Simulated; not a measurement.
## What other settings do to the phonons of Be2Sn (model cell, started as antifluorite)

Wanted: the effect of changed and faulty phonon settings on Be2Sn (model cell, started as antifluorite).

Calculated with an electronic-structure code; DFT PBEsol, scalar-relativistic, plane waves, PAW.

The structure was built from a prototype and need not be the compound's stable phase.

### Step 1. Set-up

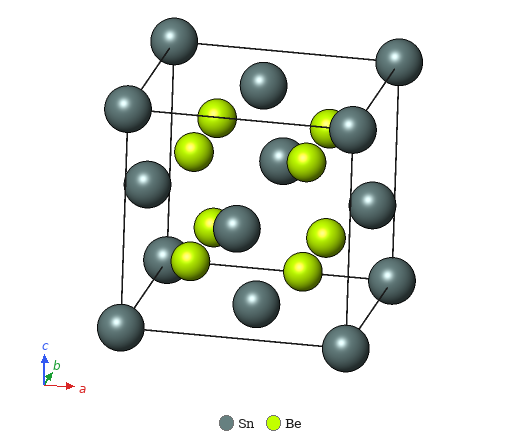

The cell as given, slightly off an axis (tin teal, beryllium green). This picture shows the conventional cell, with its axes. Some periodic images of atoms are drawn too.

As a file:

```cif
data_structure
_symmetry_space_group_name_H-M 'Fm-3m'
_symmetry_Int_Tables_number 225
_cell_length_a 5.7613
_cell_length_b 5.7613
_cell_length_c 5.7613
_cell_angle_alpha 90.000
_cell_angle_beta 90.000
_cell_angle_gamma 90.000
_cell_volume 191.23
loop_
_atom_site_label
_atom_site_type_symbol
_atom_site_symmetry_multiplicity
_atom_site_Wyckoff_symbol
_atom_site_fract_x
_atom_site_fract_y
_atom_site_fract_z
_atom_site_occupancy
Sn1 Sn 4 a 0.00000 0.00000 0.00000 1
Be1 Be 8 c 0.25000 0.75000 0.75000 1
```

### Step 2. Zone-centre response

The cell comes from relaxations at this level that are not shown. The zone centre comes first: it holds the modes that light can see, as far as symmetry allows. No field response is asked, since the mesh shows no gap.

The input, input.yaml:

```yaml
crystal:
  lattice:
    - [0.0, 2.8806534513, 2.8806534513]
    - [2.8806534513, 0.0, 2.8806534513]
    - [2.8806534513, 2.8806534513, 0.0]
  atoms:
    - { symbol: Sn, position: [0.0, 0.0, 0.0] }
    - { symbol: Be, position: [0.25, 0.25, 0.25] }
    - { symbol: Be, position: [0.75, 0.75, 0.75] }
kpoints:
  mp_grid: { grid: [12, 12, 12] }
hamiltonian:
  xc: pbesol
scf:
  occupations: { method: methfessel_paxton, width: 0.15 }
output:
  eigenvalues: true
phonons:
  method: dfpt
```

The run is started by

```console
> dft run input.yaml --threads 4 --pin off --max-ram 7168MiB --backend cpu --events-out ev --progress --plain --runs-dir out
```

Numbers of over 12 decimals in the logs are rounded to 6 here.

The log of the run:

```text
zone centre: on kpoints.mp_grid the ground state, and the responses unless they are solved on pairs of k-points, stand on 163 of the mesh's 1728 k-points, reduced under 8 symmetry operations, with k and −k counted as one. Each operation leaves every solved displacement unchanged or reverses it
Engine: dft, aarch64-unknown-linux-gnu
Pseudopotentials: kind: paw
Pseudopotential: Sn, paw, valence charge 14, recommended cutoff 420 eV (normal), Sn.paw
Pseudopotential: Be, paw, valence charge 2, recommended cutoff 420 eV (normal), Be.paw
Functional definition: PBEsol
  exchange = pbesol_x
  correlation = pbesol_c
Crystal: 3 atoms, lattice volume = 47.808 Å³
Basis set: ecut = 420 eV, 941 PW (Γ), exchange–correlation on 60×60×60 points (8 copies of the dense FFT grid, shifted against one another)
Bands: 13, of which v1, the nominal top of the filled ones, is band 9 counted from 1 (8 counted from 0)
Symmetry: 48 space group operations
k-points: 163 of 1728 (irreducible under 8 space group operations, time reversal used)
Non-local potential: Sn, projectors of the file, l = 0: 2, l = 1: 2, l = 2: 2, l = 3: 2
Non-local potential: Be, projectors of the file, l = 0: 2, l = 1: 2, l = 2: 1
PAW form: soft (Blöchl's): semilocal exchange-correlation on the pseudo side does not see the compensation charge
PAW frozen core: Sn, regenerated for the run's functional, and the local potential with it (the file was generated under x = pbe(κ = 0.804, μ = 0.219515), c = pbe(β = 0.066725))
PAW frozen core: Be, regenerated for the run's functional, and the local potential with it (the file was generated under x = pbe(κ = 0.804, μ = 0.219515), c = pbe(β = 0.066725))
PAW one-centre angular grid: Sn, 590 points (default); XC on 64 Gauss nodes
PAW one-centre angular grid: Be, 110 points (default); XC on 64 Gauss nodes
Initial density: superposition of atomic densities (neutral atoms: chi_scale 0, normalization atom), corrected by the library's trained network
Initial wavefunctions: pseudopotential atomic-orbital guess
Functional: x = pbesol(κ = 0.804, μ = 0.123457), c = pbesol(β = 0.046)
SCF iter   1: F=—  HF=-6128.936229 eV  |F-HF|=—  |Δ(HF+E_count)|=         —  Δρ=3.66e-3  dr2=7.79e-3  ethr=1.77e-3  ⟨swp⟩=5.1  Hψ=12169  notcnv=0
preconditioner: auto → none  [insulator: Δε(μ)=0.108 eV  Ē_g=17.394 eV  σ=0.150 eV  W_gap=0.57  n_scr=14 (ndim 8)  ℏωp=22.8 eV  f_vac=0.005  D(μ)=0.38/eV (n_scr^D=0)  ε∞_Penn≈2.7]
SCF iter   2: F=—  HF=-6128.934368 eV  |F-HF|=—  |Δ(HF+E_count)|=   1.86e-3  S|Δr|=    0.00e0  Δρ=1.97e-3  dr2=1.82e-3  ethr=4.33e-5  ⟨swp⟩=1.0  Hψ=3431  notcnv=0
SCF iter   3: F=—  HF=-6128.934523 eV  |F-HF|=—  |Δ(HF+E_count)|=   1.56e-4  S|Δr|=    0.00e0  Δρ=1.07e-3  dr2=6.17e-4  ethr=1.01e-5  ⟨swp⟩=2.0  Hψ=3583  notcnv=0
SCF iter   4: F=—  HF=-6128.934192 eV  |F-HF|=—  |Δ(HF+E_count)|=   3.32e-4  S|Δr|=    0.00e0  Δρ=2.78e-4  dr2=3.29e-5  ethr=3.43e-6  ⟨swp⟩=2.1  Hψ=3501  notcnv=0
SCF iter   5: F=—  HF=-6128.934180 eV  |F-HF|=—  |Δ(HF+E_count)|=   1.22e-5  S|Δr|=    0.00e0  Δρ=1.50e-4  dr2=8.34e-6  ethr=1.83e-7  ⟨swp⟩=2.0  Hψ=3581  notcnv=0
SCF iter   6: F=—  HF=-6128.934177 eV  |F-HF|=—  |Δ(HF+E_count)|=   3.09e-6  S|Δr|=    0.00e0  Δρ=7.18e-5  dr2=2.03e-6  ethr=4.64e-8  ⟨swp⟩=2.0  Hψ=3556  notcnv=0
SCF iter   7: F=—  HF=-6128.934175 eV  |F-HF|=—  |Δ(HF+E_count)|=   1.80e-6  S|Δr|=    0.00e0  Δρ=1.85e-5  dr2=1.32e-7  ethr=1.13e-8  ⟨swp⟩=2.6  Hψ=3423  notcnv=0
SCF iter   8: F=—  HF=-6128.934175 eV  |F-HF|=—  |Δ(HF+E_count)|=   6.65e-8  S|Δr|=    0.00e0  Δρ=2.12e-6  dr2=1.59e-9  ethr=7.34e-10  ⟨swp⟩=2.0  Hψ=3409  notcnv=0
SCF iter   9: F=-6128.934175 eV  HF=-6128.934175 eV  |F-HF|=1.82e-12  |Δ(HF+E_count)|=  6.90e-10  S|Δr|=    0.00e0  Δρ=9.50e-8  dr2=3.02e-12  ethr=1.00e-12  ⟨swp⟩=5.2  Hψ=11166  notcnv=0
SCF 1 converged in 9 iterations: F = -6128.934175 eV  dr2 = 3.02e-12
  greatest PAW one-centre occupation: 0.990 electrons in one spin orbital (limit 2), on the Sn atom at site 0 (counted from 0), in its partial waves of l = 2
DFPT response loops at Γ: preconditioner auto → Kerker (q_TF=auto, 2.318 Å⁻¹) (partly filled bands, converged f_vac=0.000); β = 1.00, the filter's whole step (`scf.mixing.beta` (0.50) is not read by the response loops under this deck's `scf.mixing.preconditioner`; to damp them name `kerker` or `kerker_dos`, under which they read `scf.mixing.beta`, and type it under 1.00, their step now; both keys bind the ground state too); Broyden in place of MSR1
SCF converged after 9 iterations
Stability not checked: this state was not tested for a lower state beside it, because cold or Methfessel-Paxton smearing, or corrected tetrahedra, fill the levels in a way that the test cannot read (fill_not_monotonic; see scf.lower_state_search)
Free energy (F): -6128.934175 eV
Harris-Foulkes:  -6128.934175 eV  (|F-HF|=1.82e-12)
Internal energy: -6128.934991 eV  (E = F + TS)
E sigma→0 (E₀):  -6128.934379 eV
Entropy (-TS):   0.000816 eV (0.272 meV/atom)
Fermi energy:    8.944193 eV
--- Per-component energies (eV) ---
  E_band       = -94.757585
  E_kinetic    = 226.317464
  E_local      = -1085.996438  (includes V_loc(G=0)·N_el)
  E_nonlocal   = -21.225888
  E_hartree    = 642.406538
  E_xc         = -416.473472
  E_vxc        = -136.388821  (∫ρ·V_xc dr)
  E_paw        = -4182.283860  (= ΣΔE_a)
  E_vpaw       = -362.276982  (= ΣTr[D̂ρ^β])
  E_aug_tail   = -0.000001  (compensation charges beyond the density's cutoff)
  E_ewald      = -1291.983236
  E_core_change = 0.303902  (= ΣΔE_core)
  E_smearing   = 0.000816  (= −TS)
  E_closure    = 0.000000  (closes the sum)
  Σ components = -6128.934175   (vs F -6128.934175, Δ=0.00e0)
--- Band table (eV; the first three rows and the last of 163) ---
  k-point 0: bands = [... 5 lower, -2.4664, 9.7333, 9.7333, 9.7333, 9.9531, 9.9531, 9.9531, 12.8135]
  k-point 1: bands = [... 5 lower, -2.3848, 8.3066, 9.1941, 9.1941, 10.4936, 10.4936, 10.7940, 13.0176]
  k-point 2: bands = [... 5 lower, -2.1417, 6.6586, 8.6465, 8.6465, 10.9226, 10.9226, 11.0185, 13.3423]
  k-point 162: bands = [... 5 lower, 0.6921, 3.6715, 3.6715, 4.5091, 11.7372, 11.7372, 13.1480, 13.6026]
--- Phonons (Γ-DFPT): 2 representative perturbations + reference, on 163 of 1728 k-points (Σ response iterations 6) ---
  k mesh reduced under 8 symmetry operations, with k and −k counted as one. Each operation leaves every solved displacement unchanged or reverses it
  ASR residual: 1.552e-4 → 0.000e0 eV/Å²; symmetrization residual: 1.296e-8 eV/Å²
  ASR residual per site (eV/Å²): 1.55e-4 4.49e-6 4.49e-6
  Γ frequencies (cm⁻¹): 0.00 0.00 0.00 297.42 297.42 297.42 357.66 357.66 357.66
  non-analytic LO–TO correction: not included (Born effective charges unavailable; polar crystals: no LO–TO splitting at Γ)
```

Elapsed: 8 s, on 4 threads of Arm Neoverse V2, shared host; peak memory 0.64 GiB; 29 s of CPU time.

This step gave:

```
volume per atom                                         : 15.94 Å³
gap on the k-mesh                                       : 0 eV
sum-rule residual before enforcement                    : 1.55e-4 eV/Å²
point group                                             : m-3m
highest optical mode at the zone centre (no LO-TO term) : 357.7 cm⁻¹
lowest optical zone-centre mode                         : 297.4 cm⁻¹
```

Patterns of degenerate modes are one choice out of their space. The modes at Γ (shares of kinetic energy by element, %):

```tsv
mode	frequency (cm⁻¹)	symmetry	Sn %	Be %
1	0.0	acoustic	87	13
2	0.0	acoustic	87	13
3	0.0	acoustic	87	13
4	297.4	T2g	0	100
5	297.4	T2g	0	100
6	297.4	T2g	0	100
7	357.7	T1u	13	87
8	357.7	T1u	13	87
9	357.7	T1u	13	87
```

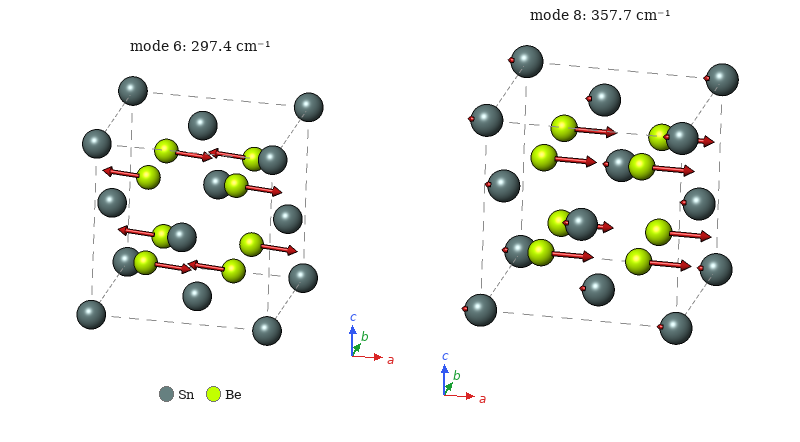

Displacement patterns of modes 6 and 8 at Γ; arrows are exaggerated. Some periodic images of atoms are drawn too.

Before it was imposed, the acoustic sum rule was missed by 1.6e-4 eV/Å². Small misses are needed for a sound result but don't prove that mesh and cutoff are converged. The lowest optical mode is real, 297 cm⁻¹.

### Step 3. The dispersion

Stability and thermal properties need the whole zone. Linear response on a 4×4×4 q mesh gives force constants as far as a supercell of that size would.

Changes to input.yaml since step 2:

```diff
@@ -19 +19,8 @@
   method: dfpt
+  qmesh: [4, 4, 4]
+  temperatures: { t_max: 1000, t_step: 50 }
+  qpath:
+    path:
+      - [[0.0, 0.0, 0.0], [0.5, 0.0, 0.5], [0.625, 0.25, 0.625]]
+      - [[0.375, 0.375, 0.75], [0.0, 0.0, 0.0], [0.5, 0.5, 0.5], [0.5, 0.25, 0.75], [0.5, 0.0, 0.5]]
+    npoints: 10
```

The log of the run:

```text
Warning: phonons: the dynamical matrix that this run interpolates holds no multipole term above the dipole-dipole one, and a site of this crystal is no centre of inversion, so its interpolated transverse optical and acoustic branches and sound speeds can stay off near Gamma, and the density of states and the thermodynamics with them. What a run solves at a wave vector of phonons.qpoints, Gamma apart, where the deck admits one, is free of this, and under fd what a larger phonons.supercell samples
[...]
Crystal: 3 atoms, lattice volume = 47.808 Å³
Basis set: ecut = 420 eV, 941 PW (Γ), exchange–correlation on 60×60×60 points (8 copies of the dense FFT grid, shifted against one another)
Bands: 13, of which v1, the nominal top of the filled ones, is band 9 counted from 1 (8 counted from 0)
Symmetry: 48 space group operations
k-points: 72 of 1728
[...]
SCF iter   1: F=—  HF=-6128.936233 eV  |F-HF|=—  |Δ(HF+E_count)|=         —  Δρ=3.67e-3  dr2=7.79e-3  ethr=1.77e-3  ⟨swp⟩=5.1  Hψ=5359  notcnv=0
[...]
SCF iter   9: F=-6128.934175 eV  HF=-6128.934175 eV  |F-HF|=6.37e-12  |Δ(HF+E_count)|=  7.61e-10  S|Δr|=    0.00e0  Δρ=9.66e-8  dr2=2.99e-12  ethr=1.00e-12  ⟨swp⟩=5.1  Hψ=4924  notcnv=0
SCF 1 converged in 9 iterations: F = -6128.934175 eV  dr2 = 2.99e-12
[...]
iter 1 solved again at ethr=1.49e-6 eV; its pass at ethr=3.10e-3 eV (dr2=2.68e-4 eV) is discarded
SCF iter   1: F=—  HF=-6128.934175 eV  |F-HF|=—  |Δ(HF+E_count)|=         —  Δρ=1.24e-6  dr2=5.63e-10  ethr=1.49e-6  ⟨swp⟩=2.0  Hψ=7568  notcnv=0
eigensolver tolerance schedule: the retry pair's looser diagonalisation over-reported the residual by 476748.51 of it (diagonalisation noise at an unbounded share of the residual, at the tolerance the schedule requests for it); recorded, not acted on — ethr = c·dr2/N_el stays at c = 1.0e-1
[...]
SCF iter   2: F=—  HF=-6128.934175 eV  |F-HF|=—  |Δ(HF+E_count)|=   6.90e-7  S|Δr|=    0.00e0  Δρ=6.66e-7  dr2=2.02e-10  ethr=3.13e-12  ⟨swp⟩=4.0  Hψ=2463  notcnv=0
[...]
SCF iter   5: F=-6128.934175 eV  HF=-6128.934175 eV  |F-HF|=0.00e0  |Δ(HF+E_count)|=  8.19e-12  S|Δr|=    0.00e0  Δρ=6.62e-8  dr2=2.10e-12  ethr=1.00e-12  ⟨swp⟩=1.8  Hψ=2263  notcnv=0
SCF 2 converged in 5 iterations: F = -6128.934175 eV  dr2 = 2.10e-12
phonons: the bands overlap, so this run is a metal and interpolates without the dipole-dipole term. If the crystal is really an insulator or semiconductor, its LO-TO splitting is missing
NSCF: frozen V_eff on 72 k-points
[...]
DFPT response loops at q = (0, 0, 0) (fractional): preconditioner auto → Kerker (q_TF=auto, 2.318 Å⁻¹) (partly filled bands, converged f_vac=0.000); β = 1.00, the filter's whole step (`scf.mixing.beta` (0.50) is not read by the response loops under this deck's `scf.mixing.preconditioner`; to damp them name `kerker` or `kerker_dos`, under which they read `scf.mixing.beta`, and type it under 1.00, their step now; both keys bind the ground state too); Broyden in place of MSR1
[...]
SCF converged after 9 iterations
[...]
Free energy (F): -6128.934175 eV
[...]
Internal energy: -6128.934991 eV  (E = F + TS)
E sigma→0 (E₀):  -6128.934379 eV
Entropy (-TS):   0.000816 eV (0.272 meV/atom)
Fermi energy:    8.944193 eV
[...]
--- Band table (eV; the first three rows and the last of 72) ---
  k-point 0: bands = [... 5 lower, -2.4664, 9.7333, 9.7333, 9.7333, 9.9531, 9.9531, 9.9531, 12.8135]
  k-point 1: bands = [... 5 lower, -2.3848, 8.3066, 9.1941, 9.1941, 10.4936, 10.4936, 10.7940, 13.0176]
  k-point 2: bands = [... 5 lower, -2.1417, 6.6586, 8.6465, 8.6465, 10.9226, 10.9226, 11.0185, 13.3423]
  k-point 71: bands = [... 5 lower, 0.6921, 3.6715, 3.6715, 4.5091, 11.7372, 11.7372, 13.1480, 13.6026]
--- Phonons (Γ-DFPT): 2 representative perturbations + reference (Σ response iterations 6) ---
  ASR residual: 1.549e-4 → 0.000e0 eV/Å²; symmetrization residual: 1.544e-7 eV/Å²
  ASR residual per site (eV/Å²): 1.55e-4 4.16e-6 4.16e-6
  Γ frequencies (cm⁻¹): 0.00 0.00 0.00 297.42 297.42 297.42 357.66 357.66 357.66
--- Phonons (arbitrary-q DFPT): 8 irreducible q on the 4×4×4 mesh ---
  q = [0.0000, 0.0000, 0.0000] (star 1, of the zone-centre solve; hermiticity 4.20e-8, symmetrization 2.64e-12): -0.00 -0.00 0.00 297.42 297.42 297.42 357.66 357.66 357.66
  q = [0.0000, 0.0000, 0.2500] (star 8, 2 solved perturbations on 936 of 1728 k-point pairs; hermiticity 1.36e-7, symmetrization 4.75e-12): -32.30 -32.30 108.90 294.03 294.03 337.18 361.35 361.35 417.50
[...]
q = [0.0000, 0.2500, 0.2500] (star 6, 4 solved perturbations in 1608 linear systems a pass and spin channel, the states on 510 of 1728 k-point pairs; hermiticity 5.80e-8, symmetrization 3.59e-13): -48.52 -48.52 113.85 293.87 293.87 366.60 371.25 371.25 401.29
[...]
sum rule: each row above includes the acoustic sum rule's correction from the zone centre's row sums; it moved no ω² by more than (0.60 cm⁻¹)²
  mesh force constants: q→R imaginary residual 4.42e-18; ASR residual 1.549e-4 → 0.000e0 eV/Å²; symmetrization residual 3.553e-15 eV/Å²
  interpolated dispersion: 62 rows × 9 modes
  density of states and harmonic sums: on the 20×20×20 q-mesh, interpolated from the force constants of a 4×4×4 supercell (no non-analytic term)
  largest difference from the sums on the solved wave vectors: F 8.01e-2 eV, S 9.59e-5 and C_V 2.23e-5 eV/K
  zero-point energy: 0.143935 eV/cell   skipped modes (ω ≤ 0): 287, of them read as no rigid motion or as one in doubt: 284 (1.082e0 modes/cell left out, lowest -116.08 cm⁻¹)   left out of the sums: 1.20e-1 of the cell's modes: C_V's classical limit lies that fraction below 3 k_B per atom; for a crystal, a wire or a layer, F and S can be off by more, and a phonons.interpolated_qmesh denser along its periods is the remedy for the sampling
```

The job ended after 3.9 min (4 threads; peak memory 2.6 GiB).

This step gave:

```
lowest frequency on the path                            : -116.1 cm⁻¹
highest frequency on the path or at a solved wavevector : 457.8 cm⁻¹
lowest mode on the q mesh (acoustic modes at Γ apart)   : -116.1 cm⁻¹
```

Frequencies (cm⁻¹) solved at each irreducible wavevector; negative means imaginary. Frequencies by wavevector, by row:

```tsv
q in reciprocal lattice units	star	mode 1	mode 2	mode 3	mode 4	mode 5	mode 6	mode 7	mode 8	mode 9
0 0 0	1	0	0	0	297.4	297.4	297.4	357.7	357.7	357.7
0 0 0.25	8	-32.3	-32.3	108.9	294	294	337.2	361.4	361.4	417.5
0 0 -0.5	4	-68.5	-68.5	137.6	330.9	330.9	361.3	361.3	380	457.8
0 0.25 0.25	6	-48.5	-48.5	113.8	293.9	293.9	366.6	371.2	371.2	401.3
0 0.25 -0.5	24	-78.8	81.9	121.6	327.4	333.1	361.5	372.4	388.1	397.5
0 0.25 -0.25	12	-23	95.5	100.1	309.9	346.8	360.3	365.4	373.4	393.9
0 -0.5 -0.5	3	-116.1	-116.1	161.5	346.1	346.1	348.1	348.1	395.1	432.2
0.25 -0.5 -0.25	6	58.5	104.7	104.7	314.9	353.5	353.5	374.3	381.2	389.6
```

Symmetry leaves 8 wavevectors to solve. The lowest mode among them, the acoustic zeros apart, lies at q = (0, -0.5, -0.5) and is imaginary, 116.1i cm⁻¹, so the energy falls along it.

[end of part 1 of 2]

[Logs are printed without paths, hosts, clocks, repeated set-up lines and the standing remarks that a program may print on its own settings, such as how far it seeks lower states.]

[Hosts, paths, dates, database ids (printed as entryN), source tags and the programs' standing remarks are cut or masked in the printed files.]
